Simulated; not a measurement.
# 1T-CaBr₂ 6 layers from above and from the side

1T-CaBr₂ 6 layers; a = 4.214 Å in the plane. The picture shows the structure after relaxing cell and atoms with PBE with D3(BJ) dispersion.

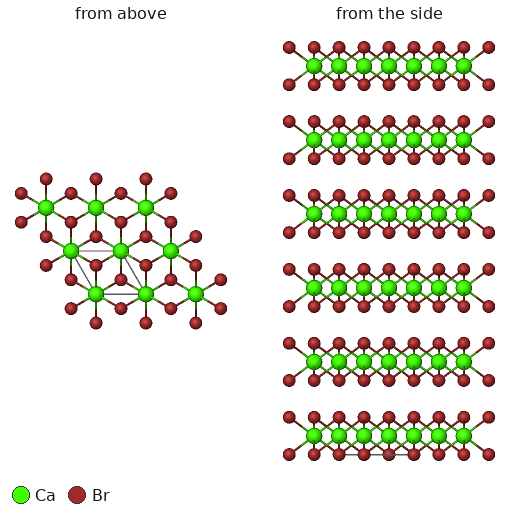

Six layers lie on one another. The gap between them, from the highest nuclei of one to the lowest of the next, measures 3.10 or 3.11 Å, and no bonds cross it. The closest atoms on its two sides are 3.95 Å apart. Each Ca has six Br neighbours, 2.89–2.90 Å away, at the corners of an octahedron. Seen from above, the upper and lower neighbours of Ca show at different places, turned by about 60°, which tells the octahedron from a prism.

The run (cell relaxation, PBE-D3(BJ), CaBr2, 18 atoms, k-mesh 12×12×1, cutoff 420 eV) took 7.9 min on 4 threads of Arm Neoverse V1, shared host.
